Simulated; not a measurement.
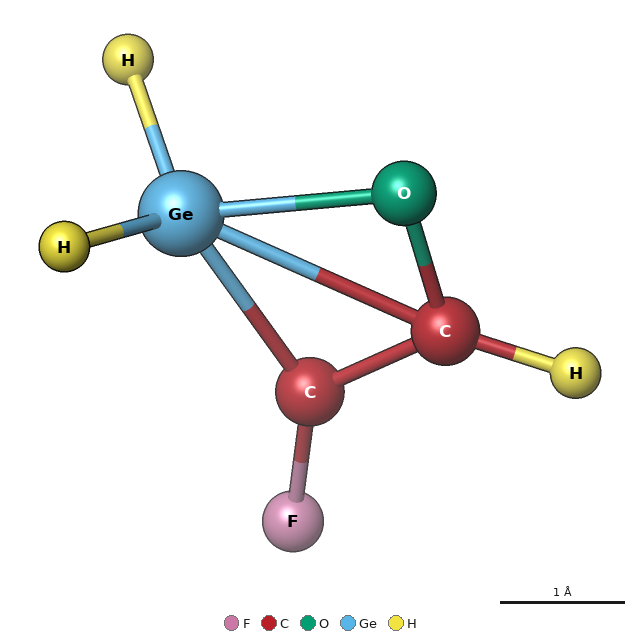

Distant atoms are faded towards the background colour. The computed structure is the end point of a PBE-D4/def2-SVP optimisation. No frequency run is at hand to confirm it as a minimum. Masses are those of the most abundant isotopes; constants are for the rigid equilibrium geometry.

Question: Classify the rotor and give the rotational constants (GHz).

Answer: An asymmetric top (Cs): A = 5.95, B = 2.72, C = 1.92 GHz. Ray's parameter κ is −0.60, nearer the prolate limit.

Timing: the calculation behind this (8 atoms in its input) took 9 s of wall time on 4 threads of Arm Neoverse V1. The host was shared with other jobs. The program was a development build.
